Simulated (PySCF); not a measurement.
# CH6B2O2: NMR shifts, electronic excitations and K edges in gas and solvents, part 2 of 2

PySCF 2.14.0. Atoms count from 0. The steps go on from the part before.

### Step 8. K-edge absorption: BHandHLYP/aug-pcX-1+pcseg-1

The job: settings as JSON, then the geometry in Å.

```
{"job": {"kind": "xas", "xc": "BHandHLYP", "basis": {"default": "aug-pcX-1", "H": "pcseg-1"}}, "charge": 0, "multiplicity": 1}
B      1.758159    -0.581538     0.413118
O      0.627073    -0.055459    -0.056352
B     -0.438959     0.532695    -0.644572
O     -1.702454     0.235397    -0.283457
C     -2.041715    -0.691030     0.715918
H      2.300307    -0.056077     1.361654
H      2.203175    -1.581409    -0.108413
H     -0.270360     1.351617    -1.512738
H     -1.193269    -0.925066     1.377978
H     -2.859048    -0.273079     1.321801
H     -2.397138    -1.626688     0.255658
```

Level: core-valence-separated TDA BHandHLYP/aug-pcX-1 H:pcseg-1, K edges, non-relativistic, gas phase.

Output:

```text
coarse grid: 9152 points
cycle   1  E = -241.6906477762  dE =  5.330e-01  |g| = 7.239e-01  |ddm| = 3.013e+00
cycle   2  E = -241.6679957141  dE =  2.265e-02  |g| = 8.410e-01  |ddm| = 8.967e-01
cycle   3  E = -241.7837885000  dE = -1.158e-01  |g| = 4.101e-02  |ddm| = 4.697e-01
cycle   4  E = -241.7841454395  dE = -3.569e-04  |g| = 1.577e-02  |ddm| = 5.455e-02
cycle   5  E = -241.7841846889  dE = -3.925e-05  |g| = 7.292e-03  |ddm| = 1.313e-02
cycle   6  E = -241.7841930871  dE = -8.398e-06  |g| = 1.194e-03  |ddm| = 4.547e-03
final grid: 88272 points
cycle   7  E = -241.8218564492  dE = -7.348e-05  |g| = 2.831e-03  |ddm| = 2.045e-02
cycle   8  E = -241.8218567235  dE = -2.743e-07  |g| = 2.125e-03  |ddm| = 3.034e-03
cycle   9  E = -241.8218576029  dE = -8.794e-07  |g| = 5.272e-04  |ddm| = 1.593e-03
cycle  10  E = -241.8218576416  dE = -3.868e-08  |g| = 2.280e-04  |ddm| = 3.686e-04
cycle  11  E = -241.8218576507  dE = -9.083e-09  |g| = 1.445e-05  |ddm| = 1.337e-04
cycle  12  E = -241.8218576507  dE = -5.377e-11  |g| = 1.021e-05  |ddm| = 1.812e-05
converged SCF energy = -241.8218576507

B K edge
   eV          f      from atoms
  187.171   0.08643   B0
  189.133   0.08765   B2
  191.595   0.00387   B2
  191.897   0.00908   B0
  192.045   0.01503   B0
  192.439   0.00015   B0
  192.454   0.00486   B2
  192.815   0.00812   B0
  193.099   0.00690   B2
  193.230   0.00768   B0
  193.254   0.00183   B2
  193.373   0.00919   B2

C K edge
   eV          f      from atoms
  286.844   0.01930   C4
  287.144   0.01803   C4
  287.514   0.02606   C4
  287.627   0.02149   C4
  288.188   0.01864   C4
  288.556   0.01333   C4
  289.057   0.00902   C4
  289.214   0.00714   C4

O K edge
   eV          f      from atoms
  531.384   0.02286   O1
  532.509   0.02244   O3
  532.961   0.01937   O1
  533.741   0.01031   O3
  534.069   0.00099   O3
  534.300   0.01195   O3
  534.422   0.00005   O1
  535.134   0.00299   O3
  535.342   0.00032   O3
  535.392   0.00135   O3
  535.406   0.00039   O1
  535.477   0.00043   O1
```

It took 8.9 s on 1 thread of AMD EPYC 7B13, shared host; peak memory 0.72 GiB.

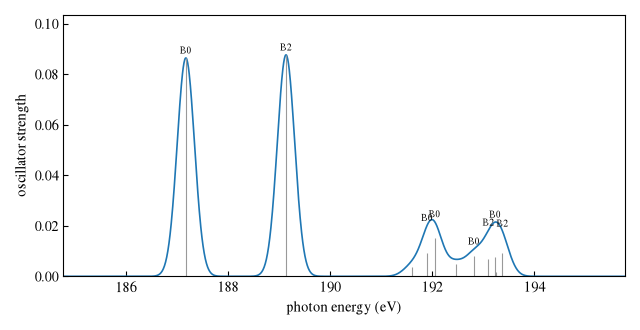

The B K edge. Lines are broadened to a width of 0.40 eV (Gaussian).

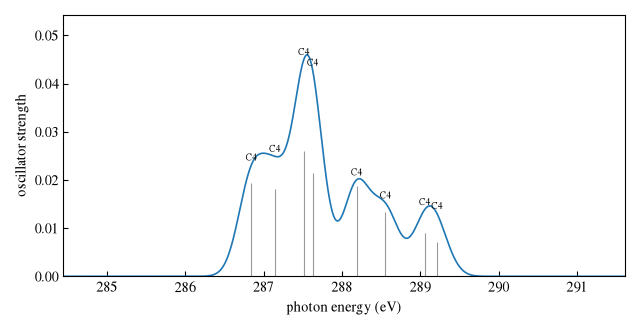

The C K edge. Lines are broadened to a width of 0.40 eV (Gaussian).

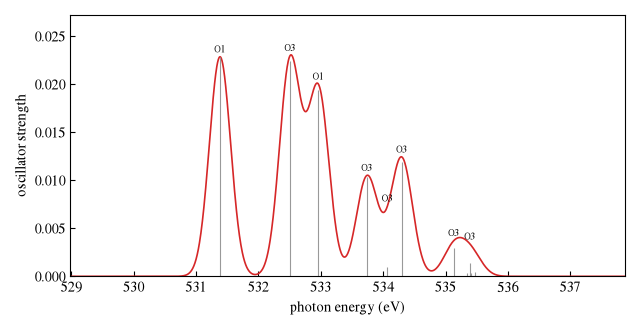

The O K edge. Lines are broadened to a width of 0.40 eV (Gaussian).

### Step 9. Comparing the runs: NMR shifts

Shifts (ppm) of some atoms, chosen among heavy atoms and hydrogens apart, means over like atoms, with basis size and wall time:

| run | C4 | H7 | H8 | B0 | B2 | O1 | O3 | functions | time |
| --- | --- | --- | --- | --- | --- | --- | --- | --- | --- |
| PBE0/pcSseg-1 in chloroform | 51.3 | 4.32 | 3.79 | 44.2 | 21.0 | 285.0 | 118.6 | 115 | 7.1 s |
| PBE0/pcSseg-1 in dichloromethane | 51.5 | 4.31 | 3.81 | 44.1 | 21.0 | 285.8 | 119.7 | 115 | 5.7 s |

The continuum's effect on the ground state:

| solvent | ε | polarisation energy (Eh) | μ (D) |
| --- | --- | --- | --- |
| chloroform | 4.71 | -0.0027 | 1.68 |
| dichloromethane | 8.93 | -0.0032 | 1.73 |

### Step 10. Side by side: electronic excitations

Excitations and ground-state properties, with basis size and wall time:

| run | lowest singlet (eV) | brightest (eV) | f | gap (eV) | α (Å³) | μ (D) | functions | time |
| --- | --- | --- | --- | --- | --- | --- | --- | --- |
| CAM-B3LYP/def2-SVPD | 5.78 | 8.04 | 0.244 | 9.99 | 7.49 | 1.33 | 154 | 12 s |
| CAM-B3LYP/def2-SVPD in chloroform | 5.79 | 7.97 | 0.279 | 10.02 | 8.75 | 1.59 | 154 | 11 s |
| CAM-B3LYP/def2-SVPD in dichloromethane | 5.80 | 7.97 | 0.261 | 10.02 | 9.03 | 1.64 | 154 | 11 s |

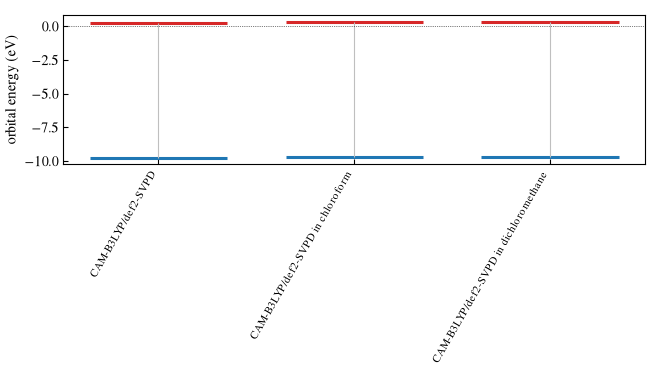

HOMO (blue) and LUMO (red) run by run.

The continuum's effect on the ground state:

| solvent | ε | polarisation energy (Eh) | μ (D) |
| --- | --- | --- | --- |
| chloroform | 4.71 | -0.0025 | 1.59 |
| dichloromethane | 8.93 | -0.0031 | 1.64 |

### Step 11. What came out

What follows sums up all 2 parts.

```
                                                                          quantity                                                  value
                                                                       point group                                                     C1
                                              rotational constants (main isotopes)                                  12.09, 3.23, 2.65 GHz
                                13C shifts against TMS (PBE0/pcSseg-1, chloroform)                                               51.3 ppm
1H shifts against TMS (PBE0/pcSseg-1, chloroform, means over atoms taken as alike)                                   5.38, 4.32, 3.79 ppm
                           11B shifts against BF3·OEt2 (PBE0/pcSseg-1, chloroform)                                         44.2, 21.0 ppm
                                17O shifts against H2O (PBE0/pcSseg-1, chloroform)                                       285.0, 118.6 ppm
                                              lowest singlet (CAM-B3LYP/def2-SVPD)                            5.78 eV (215 nm), f = 0.000
                                          brightest single state of those computed                            state 3, 8.04 eV, f = 0.244
                                                                          B K edge  first line 187.17 eV, strongest 189.13 eV (f = 0.088)
                                                                          C K edge  first line 286.84 eV, strongest 287.51 eV (f = 0.026)
                                                                          O K edge  first line 531.38 eV, strongest 531.38 eV (f = 0.023)
                                                          range of the shift of O3                                     118.6 to 119.7 ppm
                                                       range of the lowest singlet                                        5.78 to 5.80 eV
```

In words: At PBE0/pcSseg-1: The largest span, 273 ppm, is at O1, where the paramagnetic term is -337 ppm. The lowest singlet, at 5.78 eV, is HOMO→LUMO 0.86, HOMO−2→LUMO 0.10 and is dark; of the 6 states computed, the strongest absorption comes from state 3 at 8.04 eV. At the B edge the strongest single line lifts a 1s electron of B2 into several orbitals, led by LUMO+10 (weight 0.37), 2.0 eV above the first line. At the C edge the strongest single line lifts a 1s electron of C4 into several orbitals, led by LUMO+2 (weight 0.51), 0.7 eV above the first line. At the O edge the strongest single line lifts a 1s electron of O1 into LUMO (weight 0.76), and it is the first line. Absolute edge energies from this method are off by several eV; spacings are better. In ppm, O3 moves most: its shift spreads over 1.0 ppm, from 118.6 (PBE0/pcSseg-1 in chloroform) to 119.7 (PBE0/pcSseg-1 in dichloromethane). Most of that comes from the computed reference, not from the atom's own shielding. The continuum holds electrostatics alone: no hydrogen bonds to the solvent, and the gas-phase geometry is kept. The lowest singlet runs from 5.78 eV (CAM-B3LYP/def2-SVPD) to 5.80 eV (CAM-B3LYP/def2-SVPD in dichloromethane), while the orbital gap spans 9.99 to 10.02 eV. The lowest state need not be the same one in every run.
